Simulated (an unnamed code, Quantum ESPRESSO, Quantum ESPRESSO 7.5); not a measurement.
# Thickness dependence of honeycomb InSb

Aim: screening, gap and ionisation potential of honeycomb InSb against the number of layers.

Main program and level: Quantum ESPRESSO 7.5; plane-wave DFT, PBEsol, GBRV ultrasoft pseudopotentials (geometry by the unnamed code with PAW datasets; geometry under PBE and PBE-D3(BJ)).

## Step 1: Set-up

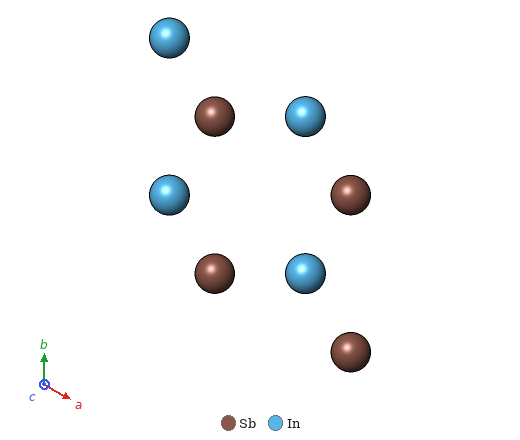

Start, viewed from above; antimony brown, indium blue. 2×2×1 cells are drawn.

The cell holds 2 atoms: 1 Sb and 1 In. Cell: a = 4.650 Å, b = 4.650 Å, c = 17.750 Å, α = 90.0°, β = 90.0°, γ = 120.0°. It derives from InSb. Vacuum lies along c.

Coordinates:

```cif
data_structure
_symmetry_space_group_name_H-M 'P 1'
_symmetry_Int_Tables_number 1
_cell_length_a 4.6500
_cell_length_b 4.6500
_cell_length_c 17.7500
_cell_angle_alpha 90.000
_cell_angle_beta 90.000
_cell_angle_gamma 120.000
_cell_volume 332.38
loop_
_atom_site_label
_atom_site_type_symbol
_atom_site_fract_x
_atom_site_fract_y
_atom_site_fract_z
_atom_site_occupancy
Sb1 Sb 0.66667 0.33333 0.47887 1
In2 In 0.33333 0.66667 0.52113 1
```

This sheet is a model structure: its symmetry is held, and its stability is not tested here.

## Step 2: Geometry from the unnamed code, 1 layer

The geometry comes first, from a plane-wave PAW code, so that the later runs on this slab share one structure.

File input.yaml:

```yaml
crystal:
  lattice:
    - [4.65, 0.0, 0.0]
    - [-2.325, 4.0270181276, 0.0]
    - [0.0, 0.0, 17.75]
  atoms:
    - { symbol: Sb, position: [0.6666666667, 0.3333333333, 0.4788732394] }
    - { symbol: In, position: [0.3333333333, 0.6666666667, 0.5211267606] }
kpoints:
  mp_grid: { grid: [6, 6, 1] }
hamiltonian:
  xc: pbe
scf:
  occupations: { method: fermi_dirac, width: 0.05 }
  convergence: { dr2_threshold: 1.0e-08 }
efield:
  axis: 3
  dipole_correction: true
  ramp_position: 0.97
  ramp_width: 0.04
relax:
  f_tol: 0.01
  cell: { fix: [c, alpha, beta] }
output:
  write_potential: true
  write_density: true
  volumetric_format: npy
```

On the command line:

```sh
> dft run input.yaml --threads 4 --pin off --max-ram 8192MiB --backend cpu --events-out ev --progress --plain --runs-dir out
```

Numbers of over 12 decimals in the logs are rounded to 6 here.

The log of the run:

```text
Warning: relax.cell: scf.convergence.dr2_threshold = 1e-8 eV is looser than the 2e-10 eV advised for a relaxation that steers and ends on the stress (1e-10 eV for each atom of the cell: 2). What an SCF threshold leaves in a stress goes as its square root, and in the free energy as the threshold itself, and one threshold admits the most on a small cell: [figures from the program's tests cut] Set scf.convergence.dr2_threshold to 2e-10 eV or tighter. The threshold is an SCF's pass mark: one that does not reach it within its budget of iterations ends unconverged, or closes short of it on a stop that the run arms, and scf.convergence.dr2_threshold's page says what that costs each kind of run
Engine: dft, aarch64-unknown-linux-gnu
Pseudopotentials: kind: paw
Pseudopotential: Sb, paw, valence charge 15, recommended cutoff 420 eV (normal), Sb.paw
Pseudopotential: In, paw, valence charge 13, recommended cutoff 420 eV (normal), In.paw
Functional definition: PBE
  parameter kappa = 0.804
  parameter beta = 0.066725
  exchange = pbe_x(kappa = kappa, mu = beta*pi^2/3)
  correlation = pbe_c(beta = beta)
Crystal: 2 atoms, lattice volume = 332.380 Å³
Basis set: ecut = 420 eV, 6521 PW (Γ), exchange–correlation on 64×64×240 points (8 copies of the dense FFT grid, shifted against one another)
Bands: 18, of which v1, the nominal top of the filled ones, is band 14 counted from 1 (13 counted from 0)
Symmetry: 6 space group operations
Space group: P3m1 (ITA 156), of the structure as read, at distance tolerance 6.9e-5 Å
k-points: 7 of 36 (time reversal used)
Non-local potential: Sb, projectors of the file, l = 0: 2, l = 1: 2, l = 2: 2, l = 3: 2
Non-local potential: In, projectors of the file, l = 0: 2, l = 1: 2, l = 2: 2, l = 3: 2
PAW form: soft (Blöchl's): semilocal exchange-correlation on the pseudo side does not see the compensation charge
PAW one-centre angular grid: Sb, 590 points (default); XC on 64 Gauss nodes
PAW one-centre angular grid: In, 590 points (default); XC on 64 Gauss nodes
Initial density: superposition of atomic densities (neutral atoms: chi_scale 0, normalization atom), corrected by the library's trained network
Initial wavefunctions: pseudopotential atomic-orbital guess
Functional: x = pbe(κ = 0.804, μ = 0.219515), c = pbe(β = 0.066725)
SCF iter   1: F=—  HF=-12081.816925 eV  |F-HF|=—  |Δ(HF+E_count)|=         —  Δρ=1.12e-3  dr2=1.01e-2  ethr=1.77e-3  p=0.046 e·Å  D=2.48e-2 V/Å  ΔV_dip=-0.44 eV  dr2_dipole=1.51e-3  V_vac-E_F(+/−)=4.26/4.70 eV  ⟨swp⟩=7.6  Hψ=740  notcnv=0
efield: sawtooth ramp at fractional position 0.9700 (set: `efield.ramp_position`, or a place that a band, a saddle search or an elastic batch's reference lends), width 0.0400; the density the first Hamiltonian is built on has a dipole p = 0.046 e·Å; the dipole correction subtracts the counter field D = 2.48e-2 V/Å, which shifts the + side's vacuum level by -0.44 eV against the − side's; the planar-averaged density in the ramp window peaks in size at 1.1e-5 e/Å³
preconditioner: auto → Resta (q_TF=auto, 1.806 Å⁻¹)  ε∞=1.4  [insulator: Δε(μ)=0.716 eV  Ē_g=13.158 eV  σ=0.050 eV  W_gap=1.00  n_scr=40 (ndim 8)  ℏωp=8.6 eV  f_vac=0.722  D(μ)=0.00/eV (n_scr^D=0)  ε∞_Penn≈1.4  vacuum switching on, ρ_ref=1.3e-2 e/Å³]
SCF iter   2: F=—  HF=-12081.817792 eV  |F-HF|=—  |Δ(HF+E_count)|=   8.67e-4  Δρ=7.59e-4  dr2=6.49e-3  ethr=3.59e-5  p=0.074 e·Å  D=4.05e-2 V/Å  ΔV_dip=-0.72 eV  dr2_dipole=8.04e-4  V_vac-E_F(+/−)=4.08/4.80 eV  ⟨swp⟩=2.1  Hψ=274  notcnv=0
SCF iter   3: F=—  HF=-12081.817606 eV  |F-HF|=—  |Δ(HF+E_count)|=   1.85e-4  Δρ=4.08e-4  dr2=1.42e-3  ethr=2.32e-5  p=0.061 e·Å  D=3.31e-2 V/Å  ΔV_dip=-0.59 eV  dr2_dipole=2.31e-4  V_vac-E_F(+/−)=4.15/4.73 eV  ⟨swp⟩=3.0  Hψ=238  notcnv=0
SCF iter   4: F=—  HF=-12081.818264 eV  |F-HF|=—  |Δ(HF+E_count)|=   6.57e-4  Δρ=2.00e-4  dr2=2.06e-4  ethr=5.06e-6  p=0.066 e·Å  D=3.62e-2 V/Å  ΔV_dip=-0.64 eV  dr2_dipole=2.02e-5  V_vac-E_F(+/−)=4.10/4.75 eV  ⟨swp⟩=3.1  Hψ=216  notcnv=0
SCF iter   5: F=—  HF=-12081.818462 eV  |F-HF|=—  |Δ(HF+E_count)|=   1.99e-4  Δρ=8.60e-5  dr2=2.72e-5  ethr=7.37e-7  p=0.069 e·Å  D=3.75e-2 V/Å  ΔV_dip=-0.67 eV  dr2_dipole=1.85e-6  V_vac-E_F(+/−)=4.08/4.75 eV  ⟨swp⟩=2.6  Hψ=189  notcnv=0
SCF iter   6: F=—  HF=-12081.818493 eV  |F-HF|=—  |Δ(HF+E_count)|=   3.08e-5  Δρ=3.12e-5  dr2=3.32e-6  ethr=9.72e-8  p=0.070 e·Å  D=3.80e-2 V/Å  ΔV_dip=-0.67 eV  dr2_dipole=1.05e-9  V_vac-E_F(+/−)=4.08/4.75 eV  ⟨swp⟩=2.0  Hψ=232  notcnv=0
SCF iter   7: F=—  HF=-12081.818518 eV  |F-HF|=—  |Δ(HF+E_count)|=   2.52e-5  Δρ=9.96e-6  dr2=2.56e-7  ethr=1.19e-8  p=0.070 e·Å  D=3.80e-2 V/Å  ΔV_dip=-0.67 eV  dr2_dipole=1.05e-8  V_vac-E_F(+/−)=4.08/4.75 eV  ⟨swp⟩=2.0  Hψ=224  notcnv=0
SCF iter   8: F=—  HF=-12081.818518 eV  |F-HF|=—  |Δ(HF+E_count)|=   2.27e-7  Δρ=1.66e-6  dr2=1.38e-8  ethr=9.13e-10  p=0.070 e·Å  D=3.80e-2 V/Å  ΔV_dip=-0.67 eV  dr2_dipole=2.69e-11  V_vac-E_F(+/−)=4.08/4.75 eV  ⟨swp⟩=2.0  Hψ=233  notcnv=0
SCF iter   9: F=-12081.818518 eV  HF=-12081.818518 eV  |F-HF|=8.99e-10  |Δ(HF+E_count)|=   9.88e-9  Δρ=2.80e-7  dr2=2.50e-10  ethr=3.57e-11  p=0.070 e·Å  D=3.80e-2 V/Å  ΔV_dip=-0.67 eV  dr2_dipole=1.89e-12  V_vac-E_F(+/−)=4.08/4.75 eV  ⟨swp⟩=9.1  Hψ=777  notcnv=0
SCF 1 converged in 9 iterations: F = -12081.818518 eV  dr2 = 2.50e-10
  greatest PAW one-centre occupation: 0.995 electrons in one spin orbital (limit 2), on the Sb atom at site 0 (counted from 0), in its partial waves of l = 2
relax step   1: F+E_penalty+E_count = -12081.81851844 eV  Δ(F+E_penalty+E_count) = +0.000e0 eV  max|allowed force component| = 6.934e-2 eV/Å  Δτ_max = 0.0000 Å  P = +0.130 GPa  Ω = 332.380 Å³  fix = [c, alpha, beta]  reactions: c +0.025 GPa  (9 SCF iters, accepted)
Crystal: 2 atoms, lattice volume = 334.984 Å³
Basis set: ecut = 420 eV, 6545 PW (Γ), exchange–correlation on 64×64×240 points (8 copies of the dense FFT grid, shifted against one another)
Initial density: handed on by an earlier stage of this run
Initial wavefunctions: those handed on with the density
iter 1 solved again at ethr=2.66e-6 eV; its pass at ethr=3.10e-3 eV (dr2=7.46e-4 eV) is discarded
SCF iter   1: F=—  HF=-12081.820469 eV  |F-HF|=—  |Δ(HF+E_count)|=         —  Δρ=4.41e-4  dr2=6.73e-4  ethr=2.66e-6  p=0.070 e·Å  D=3.80e-2 V/Å  ΔV_dip=-0.67 eV  dr2_dipole=9.04e-8  V_vac-E_F(+/−)=4.04/4.71 eV  ⟨swp⟩=3.1  Hψ=910  notcnv=0
[...]
preconditioner: auto → Resta (q_TF=auto, 1.803 Å⁻¹)  ε∞=1.4  [insulator: Δε(μ)=0.700 eV  Ē_g=13.130 eV  σ=0.050 eV  W_gap=1.00  n_scr=40 (ndim 8)  ℏωp=8.6 eV  f_vac=0.722  D(μ)=0.00/eV (n_scr^D=0)  ε∞_Penn≈1.4  vacuum switching on, ρ_ref=1.3e-2 e/Å³]
SCF iter   2: F=—  HF=-12081.821008 eV  |F-HF|=—  |Δ(HF+E_count)|=   6.78e-5  Δρ=1.05e-4  dr2=3.32e-5  ethr=6.97e-7  p=0.072 e·Å  D=3.87e-2 V/Å  ΔV_dip=-0.69 eV  dr2_dipole=1.77e-8  V_vac-E_F(+/−)=4.07/4.75 eV  ⟨swp⟩=2.0  Hψ=143  notcnv=0
SCF iter   3: F=—  HF=-12081.821003 eV  |F-HF|=—  |Δ(HF+E_count)|=   5.04e-6  Δρ=2.64e-5  dr2=9.62e-6  ethr=1.18e-7  p=0.072 e·Å  D=3.87e-2 V/Å  ΔV_dip=-0.69 eV  dr2_dipole=2.04e-6  V_vac-E_F(+/−)=4.07/4.76 eV  ⟨swp⟩=2.0  Hψ=189  notcnv=0
SCF iter   4: F=—  HF=-12081.821027 eV  |F-HF|=—  |Δ(HF+E_count)|=   2.34e-5  Δρ=1.17e-5  dr2=1.79e-6  ethr=3.44e-8  p=0.071 e·Å  D=3.83e-2 V/Å  ΔV_dip=-0.68 eV  dr2_dipole=3.12e-7  V_vac-E_F(+/−)=4.08/4.76 eV  ⟨swp⟩=2.0  Hψ=187  notcnv=0
SCF iter   5: F=—  HF=-12081.821026 eV  |F-HF|=—  |Δ(HF+E_count)|=   2.75e-7  Δρ=4.13e-6  dr2=6.93e-8  ethr=6.41e-9  p=0.071 e·Å  D=3.84e-2 V/Å  ΔV_dip=-0.68 eV  dr2_dipole=3.07e-9  V_vac-E_F(+/−)=4.08/4.76 eV  ⟨swp⟩=2.0  Hψ=139  notcnv=0
SCF iter   6: F=-12081.821026 eV  HF=-12081.821026 eV  |F-HF|=2.29e-9  |Δ(HF+E_count)|=   2.47e-8  Δρ=9.59e-7  dr2=3.17e-9  ethr=3.57e-11  p=0.071 e·Å  D=3.84e-2 V/Å  ΔV_dip=-0.68 eV  dr2_dipole=5.93e-11  V_vac-E_F(+/−)=4.08/4.76 eV  ⟨swp⟩=9.1  Hψ=831  notcnv=0
SCF 3 converged in 6 iterations: F = -12081.821026 eV  dr2 = 3.17e-9
relax step   3: F+E_penalty+E_count = -12081.82102641 eV  Δ(F+E_penalty+E_count) = -7.095e-4 eV  max|allowed force component| = 4.977e-3 eV/Å  Δτ_max = 0.0116 Å  P = +0.010 GPa  Ω = 335.741 Å³  energy of the carried Pulay correction = -1.395e-4 eV  fix = [c, alpha, beta]  reactions: c -0.002 GPa  (6 SCF iters, accepted)
Initial wavefunctions: pseudopotential atomic-orbital guess (no wavefunctions were taken with the density)
iter 1 solved again at ethr=9.94e-7 eV; its pass at ethr=3.10e-3 eV (dr2=2.78e-4 eV) is discarded
SCF iter   1: F=—  HF=-12081.821124 eV  |F-HF|=—  |Δ(HF+E_count)|=         —  Δρ=7.25e-6  dr2=3.45e-8  ethr=9.94e-7  p=0.071 e·Å  D=3.84e-2 V/Å  ΔV_dip=-0.68 eV  dr2_dipole=1.01e-10  V_vac-E_F(+/−)=4.08/4.76 eV  ⟨swp⟩=3.0  Hψ=1082  notcnv=0
efield: sawtooth ramp at fractional position 0.9700 (set: `efield.ramp_position`, or a place that a band, a saddle search or an elastic batch's reference lends), width 0.0400; the density the first Hamiltonian is built on has a dipole p = 0.071 e·Å; the dipole correction subtracts the counter field D = 3.84e-2 V/Å, which shifts the + side's vacuum level by -0.68 eV against the − side's; the planar-averaged density in the ramp window peaks in size at 4.8e-8 e/Å³
eigensolver tolerance schedule: the retry pair's looser diagonalisation over-reported the residual by 8065.28 of it (diagonalisation noise at an unbounded share of the residual, at the tolerance the schedule requests for it); recorded, not acted on — ethr = c·dr2/N_el stays at c = 1.0e-1
preconditioner: auto → Resta (q_TF=auto, 1.803 Å⁻¹)  ε∞=1.4  [insulator: Δε(μ)=0.702 eV  Ē_g=13.138 eV  σ=0.050 eV  W_gap=1.00  n_scr=40 (ndim 8)  ℏωp=8.6 eV  f_vac=0.721  D(μ)=0.00/eV (n_scr^D=0)  ε∞_Penn≈1.4  vacuum switching on, ρ_ref=1.3e-2 e/Å³]
SCF iter   2: F=—  HF=-12081.821161 eV  |F-HF|=—  |Δ(HF+E_count)|=   3.69e-5  Δρ=3.08e-6  dr2=6.48e-9  ethr=3.57e-11  p=0.071 e·Å  D=3.84e-2 V/Å  ΔV_dip=-0.68 eV  dr2_dipole=1.29e-10  V_vac-E_F(+/−)=4.08/4.76 eV  ⟨swp⟩=10.4  Hψ=1158  notcnv=0
SCF iter   3: F=-12081.821165 eV  HF=-12081.821164 eV  |F-HF|=6.57e-7  |Δ(HF+E_count)|=   3.06e-6  Δρ=1.06e-6  dr2=3.92e-9  ethr=2.31e-11  p=0.071 e·Å  D=3.84e-2 V/Å  ΔV_dip=-0.68 eV  dr2_dipole=7.15e-10  V_vac-E_F(+/−)=4.08/4.76 eV  ⟨swp⟩=7.6  Hψ=876  notcnv=0
SCF 4 converged in 3 iterations: F = -12081.821165 eV  dr2 = 3.92e-9
relax step   4: F+E_penalty+E_count = -12081.82116480 eV  Δ(F+E_penalty+E_count) = -1.384e-4 eV  max|allowed force component| = 5.025e-3 eV/Å  Δτ_max = 0.0000 Å  P = +0.010 GPa  Ω = 335.741 Å³  fix = [c, alpha, beta]  reactions: c -0.002 GPa  stress off target by 1.55e-2 GPa on what of the cell is left free  SCF on the basis re-selected at this cell (its energy is not comparable with the rows above)  (3 SCF iters)
basis re-selected at this cell: Δ(F+E_penalty+E_count) = -1.384e-4 eV, ΔP = -0.000 GPa vs the last step (what re-selecting the basis moved, of the pressure what is left beyond the Pulay correction that the steps carried, after the strain that the cell walked since its last selection, with what the two solves' SCF thresholds leave and, on support functions, any second-order correction that the steps lacked; it is no m [...]
WARN: The input density's exchange-correlation potential varies sharply where the density is thin. Do not read a vacuum level from v_tot or v_xc, or from such a field of the output density. On a cell that repeats whose density bears no net charge and no dipole along the vacuum's axis use v_es (v_loc + v_h of the components); under efield.dipole_correction with no amplitude use v_es + v_field, which holds any external [...]
SCF converged after 3 iterations
Free energy (F): -12081.821165 eV
Harris-Foulkes:  -12081.821164 eV  (|F-HF|=6.57e-7)
Internal energy: -12081.821098 eV  (E = F + TS)
E sigma→0 (E₀):  -12081.821131 eV
Entropy (-TS):   -0.000067 eV (-0.033 meV/atom)
Fermi energy:    -2.057450 eV
Dipole field:    D = 0.038432 V/Å  (p = 0.071308 e·Å, saw-weighted, corrected)
Work function:   Φ+ = 4.0772 eV   Φ− = 4.7594 eV
Levels:          The Fermi level and band energies are counted from a zero that moves with the ramp; work functions are not
--- Per-component energies (eV) ---
  E_band       = -517.532825
  E_kinetic    = 447.783233
  E_local      = -11476.571813  (includes V_loc(G=0)·N_el)
  E_nonlocal   = 729.009232
  E_hartree    = 5386.473394
  E_xc         = -352.450487
  E_vxc        = -193.592476  (∫ρ·V_xc dr)
  E_paw        = -8729.571182  (= ΣΔE_a)
  E_vpaw       = -796.949596  (= ΣTr[D̂ρ^β])
  E_aug_tail   = 0.000024  (compensation charges beyond the density's cutoff)
  E_efield     = 0.001370  (sawtooth field / dipole correction)
  E_vefield    = -0.158732  (∫n·V_field dr)
  E_ewald      = 1913.505131
  E_smearing   = -0.000067  (= −TS)
  E_closure    = -0.000000  (closes the sum)
  Σ components = -12081.821165   (vs F -12081.821165, Δ=0.00e0)
--- Forces (eV/Å), atoms counted from 1 ---
  atom   1  Sb     0.00000000     0.00000000     0.00501516
  atom   2  In     0.00000000    -0.00000000    -0.00503515
  max |Σ_I F_I| component: 2.00e-5 eV/Å
--- Stress (GPa, compression-positive) ---
        0.015462      -0.000000       0.000000
       -0.000000       0.015462      -0.000000
        0.000000      -0.000000      -0.001912
  P = ⅓ Tr σ = 0.0097 GPa (0.097 kbar)
--- Band table (eV; the first three rows and the last of 7) ---
  k-point 0: bands = [... 10 lower, -11.6641, -4.7142, -2.4340, -2.4340, -1.7316, 0.4304, 1.6788, 1.6788]
  k-point 1: bands = [... 10 lower, -11.4673, -5.1828, -3.4725, -2.7976, -0.5550, 0.5135, 1.6130, 2.3865]
  k-point 2: bands = [... 10 lower, -10.9623, -6.5978, -3.3424, -3.2859, -0.7378, 0.1962, 2.2647, 3.1717]
  k-point 6: bands = [... 10 lower, -10.4071, -7.4495, -4.7468, -2.4836, -1.1092, 2.0948, 2.7060, 3.2376]
--- Relaxed structure (3 steps of the walk, 3 accepted, 1 SCFs on fresh bases) ---
  F+E_penalty+E_count = -12081.82116480 eV   max|allowed force component| = 5.025e-3 eV/Å   (the final SCF, on the basis selected at the relaxed cell)
  cell:  # Å, volume = 335.7407 Å³
    - [4.673449, 0.0, 0]
    - [-2.336724, 4.047325, 0]
    - [0, 0, 17.75]
  atoms:
    - { symbol: Sb, position: [0.666667, 0.333333, 0.478351] }
    - { symbol: In, position: [0.333333, 0.666667, 0.521649] }
```

Run time: 3.8 s. Hardware: 4 threads of Arm Neoverse V2, shared host; peak memory 0.56 GiB.

Step by step:

```
step  energy less that of the first step (eV)  largest force component (eV/Å)  pressure (GPa)  volume (Å³)
   1                                   0.0000                          0.0693            0.13       332.38
   2                                  -0.0018                          0.0537            0.00       334.98
   3                                  -0.0025                          0.0050            0.01       335.74
  4*                                  -0.0026                          0.0050            0.01       335.74
```

Relaxation steps marked * repeat the geometry before them on a plane-wave basis chosen anew for their cell, so energy and pressure can jump there.

Forces are held to the 6 operations that the run works with; a distortion that breaks them can't arise in this run.

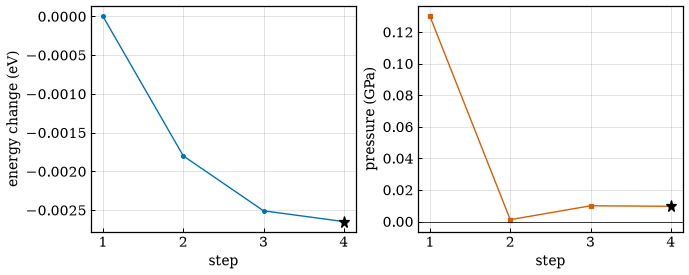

Energy and pressure along the relaxation. Stars mark steps on a basis chosen anew.

```
cell as run  before  after  change
      a (Å)   4.650  4.673  +0.5 %
      b (Å)   4.650  4.673  +0.5 %
```

Final coordinates:

```xyz
2
Lattice="4.6734 0.0000 0.0000 -2.3367 4.0473 0.0000 0.0000 0.0000 17.7500" Properties=species:S:1:pos:R:3
Sb    2.3367    1.3491    8.4907
In    0.0000    2.6982    9.2593
```

Numbers from this step:

| Quantity | Value |
| --- | --- |
| free energy | -12081.8212 eV |
| Fermi energy | -2.057 eV |
| gap by band count | 0.7024 eV |
| symmetry operations | 6 |
| dipole along the normal | 0.07131 e·Å |
| vacuum level at the upper face over a Fermi level inside the gap | 4.077 eV |
| vacuum level at the lower face over a Fermi level inside the gap | 4.759 eV |

(Continued in part 2 of 8.)

[Logs are printed without paths, hosts, clocks, repeated set-up lines and the standing remarks that a program may print on its own settings, such as how far it seeks lower states.]

[Hosts, paths, dates, database ids (printed as entryN), source tags and the programs' standing remarks are cut or masked in the printed files.]

[Maps of the electrostatic potential energy from the unnamed code leave out the sawtooth potential of an applied field or a dipole correction, so their vacuum need not be flat; planar profiles and work functions include it.]
